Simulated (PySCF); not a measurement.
# Single-point calculation of Sn$_{2}$F (charge +1)

System: Sn$_{2}$F, charge +1, multiplicity 3.
Method: UKS-based PBE, F def2-SVP, Sn def2-SVP with ECP28; non-relativistic Hamiltonian with a scalar-relativistic core potential; density fitting (PySCF 2.14.0).

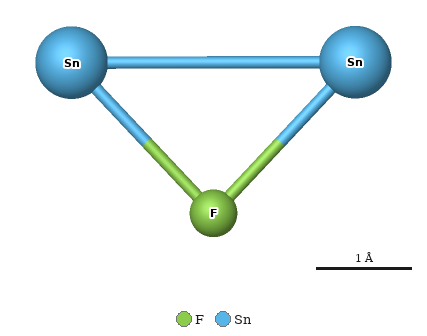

*The structure as given in the input (ball-and-stick view, seen on its broad side). Sticks mark near contacts.*

Bond lengths as drawn: F–Sn 2.18 Å and Sn–Sn 2.99 Å.

## Input
```python
from pyscf import gto, scf, dft
mol = gto.M(atom='''
F      0.000000     0.000000    -1.473111
Sn     1.493836    -0.000000     0.118933
Sn    -1.493836     0.000000     0.118933''',
    basis={'F': 'def2-SVP', 'Sn': 'def2-SVP'},
    ecp={'Sn': 'def2-SVP'},
    charge=1, spin=2)
mf = dft.UKS(mol, xc='PBE')
mf.grids.atom_grid = (50, 194)
aux = {'F': 'def2-universal-JKFIT', 'Sn': 'def2-universal-JKFIT'}
mf = mf.density_fit(auxbasis=aux)
mf.conv_tol = 1e-08
mf.diis_space = 10
mf.max_cycle = 60
mf.init_guess = 'minao'
mf.verbose = 4
mf.kernel()
```

The script is an equivalent of the set-up of the self-consistent field. The run itself was carried out by a driver, which started from the orbitals of the step before it where there was one and computed the further properties.

Run on 2 threads of AMD EPYC (Zen 3), 64 GiB of memory available, shared host.

Launched with:
```bash
OMP_NUM_THREADS=2 python axn.py task.json out
```

## Log
```
init E= -483.220677016738
  alpha nocc = 27  HOMO = -1.04600912361058  LUMO = -1.01504977789651
  beta  nocc = 25  HOMO = -1.17949539536526  LUMO = -1.10344266873233
cycle= 1 E= -526.727736253251  delta_E= -43.5  |g|= 2.14  |ddm|= 7.14
  alpha nocc = 27  HOMO = -0.222865907019062  LUMO = -0.159710941803488
  beta  nocc = 25  HOMO = -0.368871671930421  LUMO = -0.198460322310098
  HOMO = -0.222865907019  LUMO = -0.19846032231  gap/eV = 0.66411
cycle= 2 E= -526.902795508305  delta_E= -0.175  |g|= 1.83  |ddm|= 5.66
  alpha nocc = 27  HOMO = -0.35150429940217  LUMO = -0.296852642714645
  beta  nocc = 25  HOMO = -0.441090888640535  LUMO = -0.359081900768088
cycle= 3 E= -527.708760396171  delta_E= -0.806  |g|= 0.96  |ddm|= 2.38
  alpha nocc = 27  HOMO = -0.369258707921066  LUMO = -0.295478074329363
  beta  nocc = 25  HOMO = -0.538019156351121  LUMO = -0.36020209337215
  HOMO = -0.369258707921  LUMO = -0.360202093372  gap/eV = 0.24644
cycle= 4 E= -527.982177255242  delta_E= -0.273  |g|= 0.404  |ddm|= 0.85
  alpha nocc = 27  HOMO = -0.343701206317096  LUMO = -0.274462455196024
  beta  nocc = 25  HOMO = -0.491782444935747  LUMO = -0.337355851683031
  HOMO = -0.343701206317  LUMO = -0.337355851683  gap/eV = 0.17267
cycle= 5 E= -528.05026164427  delta_E= -0.0681  |g|= 0.0706  |ddm|= 0.459
  alpha nocc = 27  HOMO = -0.352971742531934  LUMO = -0.279896514123033
  beta  nocc = 25  HOMO = -0.499124096621788  LUMO = -0.34530275247141
  HOMO = -0.352971742532  LUMO = -0.345302752471  gap/eV = 0.20868
cycle= 6 E= -528.05290579774  delta_E= -0.00264  |g|= 0.0217  |ddm|= 0.128
  alpha nocc = 27  HOMO = -0.351131507146509  LUMO = -0.27896931563998
  beta  nocc = 25  HOMO = -0.498679404383015  LUMO = -0.343723232760442
  HOMO = -0.351131507147  LUMO = -0.34372323276  gap/eV = 0.20159
cycle= 7 E= -528.053274642782  delta_E= -0.000369  |g|= 0.00398  |ddm|= 0.039
  alpha nocc = 27  HOMO = -0.351087772645501  LUMO = -0.278826421822473
  beta  nocc = 25  HOMO = -0.498818252949026  LUMO = -0.34359429808839
  HOMO = -0.351087772646  LUMO = -0.343594298088  gap/eV = 0.20391
cycle= 8 E= -528.053281014527  delta_E= -6.37e-06  |g|= 0.00137  |ddm|= 0.00504
  alpha nocc = 27  HOMO = -0.351081779408163  LUMO = -0.278796542324151
  beta  nocc = 25  HOMO = -0.498889756099609  LUMO = -0.34356417385748
  HOMO = -0.351081779408  LUMO = -0.343564173857  gap/eV = 0.20456
cycle= 9 E= -528.053282294143  delta_E= -1.28e-06  |g|= 0.000225  |ddm|= 0.00203
  alpha nocc = 27  HOMO = -0.35108793673188  LUMO = -0.278808654241179
  beta  nocc = 25  HOMO = -0.498885304287316  LUMO = -0.343573321545995
  HOMO = -0.351087936732  LUMO = -0.343573321546  gap/eV = 0.20448
cycle= 10 E= -528.053282320481  delta_E= -2.63e-08  |g|= 1.46e-05  |ddm|= 0.000242
  alpha nocc = 27  HOMO = -0.351086602600798  LUMO = -0.278807515431255
  beta  nocc = 25  HOMO = -0.498883350987451  LUMO = -0.343571473090229
  HOMO = -0.351086602601  LUMO = -0.34357147309  gap/eV = 0.20450
cycle= 11 E= -528.053282320587  delta_E= -1.06e-10  |g|= 2.06e-06  |ddm|= 1.99e-05
  alpha nocc = 27  HOMO = -0.351086390955158  LUMO = -0.278807510600079
  beta  nocc = 25  HOMO = -0.498883003517407  LUMO = -0.343571440993145
  HOMO = -0.351086390955  LUMO = -0.343571440993  gap/eV = 0.20449
```

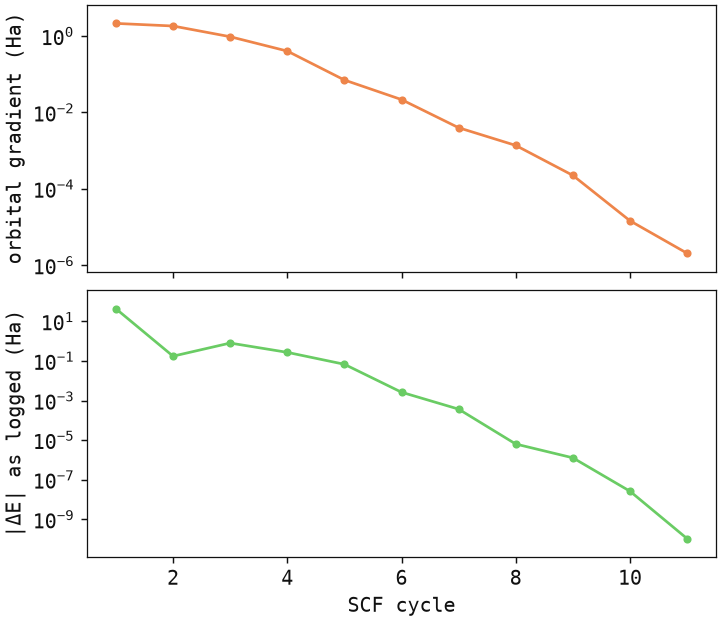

*Convergence of the self-consistent field: orbital gradient and size of the energy change against the SCF cycle.*

The residual falls at every step.

```
Extra cycle  E= -528.053282320577  delta_E= 1.02e-11  |g|= 5.32e-06  |ddm|= 7.41e-06
converged SCF energy = -528.053282320577  <S^2> = 2.0019026  2S+1 = 3.0012681
```

## Summary

```csv
quantity,value
outcome,converged
SCF energy,−528.053282 hartree
wall time,9.1 s (CPU time 18 s)
peak memory,0.24 GiB
```
